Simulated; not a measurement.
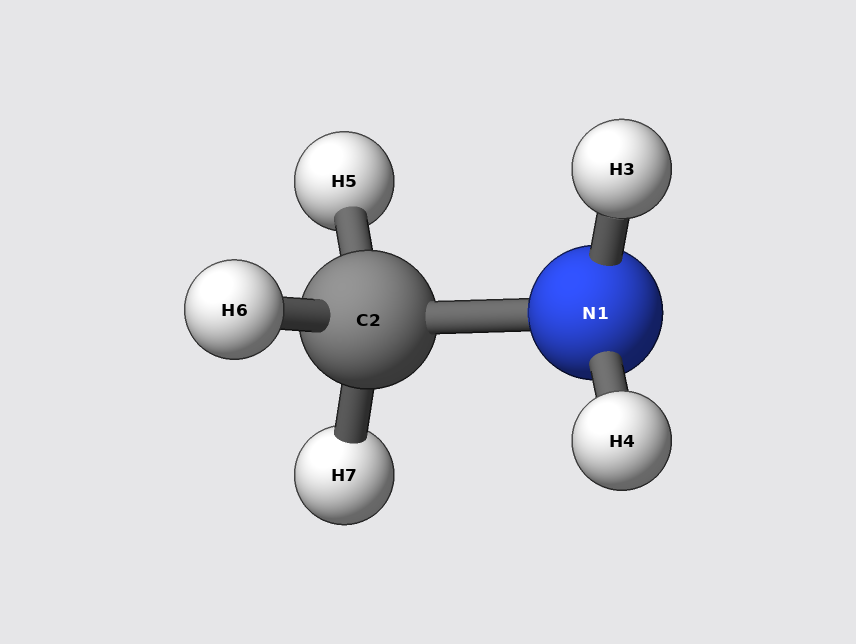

The questions are on Mulliken charges. The geometry was computed by an optimisation with PBE0-D4/def2-TZVP. Level of theory: RKS PBE0-D4/def2-TZVP.

Q: Which atom carries the highest charge (most positive or least negative)?

A: H3, H4 (0.22 e).

Q: And the lowest?

A: N1 (−0.52 e).

Give the Mulliken charges atom by atom.

```
atom  value (e)
  N1      −0.52
  C2      −0.27
  H3       0.22
  H4       0.22
  H5       0.12
  H6       0.10
  H7       0.12
```

Mulliken values depend strongly on the basis set and can even reverse the polarity of a bond.

Cost: the PBE0-D4/def2-TZVP vibrational analysis behind this (7 atoms in its input) took 30 s (wall time) on 4 threads of Intel Xeon at 2.5 GHz. The host was shared, so the time is rough. The program was a development build.
